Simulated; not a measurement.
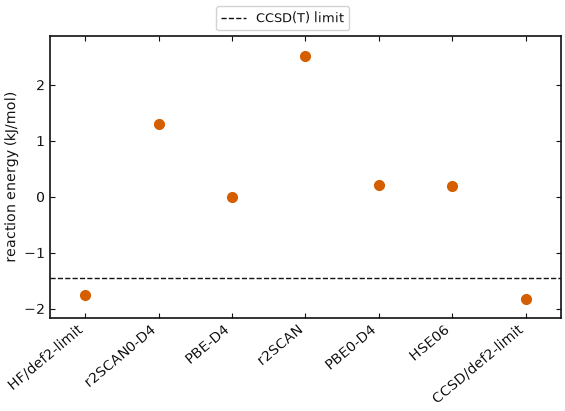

Electronic reaction energy of BGeH₃O₂ ([OH][GeH]1[BH][O]1) + SiNH₃S (N[Si]S) [singlet] → BGeNH₄O ([NH2][GeH]1[BH][O]1) + SiH₂SO (O[Si]S) [singlet] (SMILES in brackets) at several levels (functionals in def2-TZVPP unless a basis is named), isolated molecules at PBE0-D4 triple-zeta geometries, minima by their frequencies, no zero-point or thermal terms. The line is frozen-core CCSD(T) at the basis limit (MP2 extrapolated from triple and quadruple zeta, plus CCSD(T) less MP2 in a smaller set). No dispersion term is added to r2SCAN and HSE06.

> What range do the values span, the line included?

From −1.8 kJ/mol (CCSD/def2-limit) to 2.5 kJ/mol (r2SCAN).

> What do zero-point energy and temperature add?

Zero-point change −2.3 kJ/mol; at 298.15 K and 1 bar the CCSD(T) limit plus thermal terms gives an enthalpy of reaction of −3.0 and a free energy of −4.5 kJ/mol (harmonic PBE0-D4 modes, ideal gas).

Known limits of this run: no scalar relativity up to krypton; outer-core shells are correlated without core-valence functions, which makes the correlated values less sure.
